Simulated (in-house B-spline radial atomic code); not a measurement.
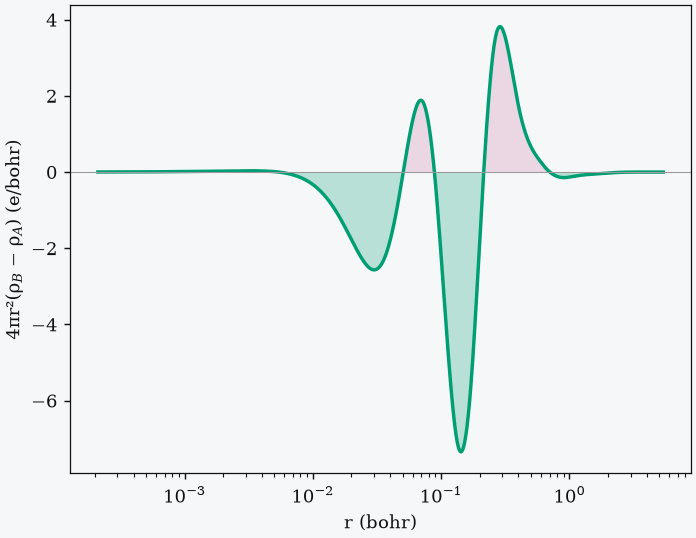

The Am⁷⁺ ion was computed in two configurations: [Kr] 4d9 4f14 5s2 5p6 5d10 5f3 6s2 6p6 (4d3/2: 3, 4d5/2: 6, 5f5/2: 1.2857, 5f7/2: 1.7143); [Ne] 3s2 3p5 3d10 4s2 4p6 4d10 4f14 5s2 5p6 5d10 5f3 6s2 6p6 (3p1/2: 2, 3p3/2: 3, 5f5/2: 1.2857, 5f7/2: 1.7143). Method: Dirac-Hartree-Fock, average of configuration, Fermi nucleus, basis-set limit; computed with an in-house B-spline radial code.

The plot shows the radial density of run B less that of run A; on the logarithmic r axis, areas aren't charges.

Question: Which run is A and which is B? Where does the charge move?

Answer: A is [Kr] 4d9 4f14 5s2 5p6 5d10 5f3 6s2 6p6 (4d3/2: 3, 4d5/2: 6, 5f5/2: 1.2857, 5f7/2: 1.7143); B is [Ne] 3s2 3p5 3d10 4s2 4p6 4d10 4f14 5s2 5p6 5d10 5f3 6s2 6p6 (3p1/2: 2, 3p3/2: 3, 5f5/2: 1.2857, 5f7/2: 1.7143). B holds 0.73 electrons more than A where the difference is positive (most at r = 0.29 bohr) and 0.73 electrons fewer where it is negative (most at r = 0.14 bohr), with no net change. The energy of B less that of A is 3833 eV.

Time and hardware: of two timed runs behind this, the shorter needed 1.1 s of wall time and the longer 1.2 s, on one thread (processor not recorded).
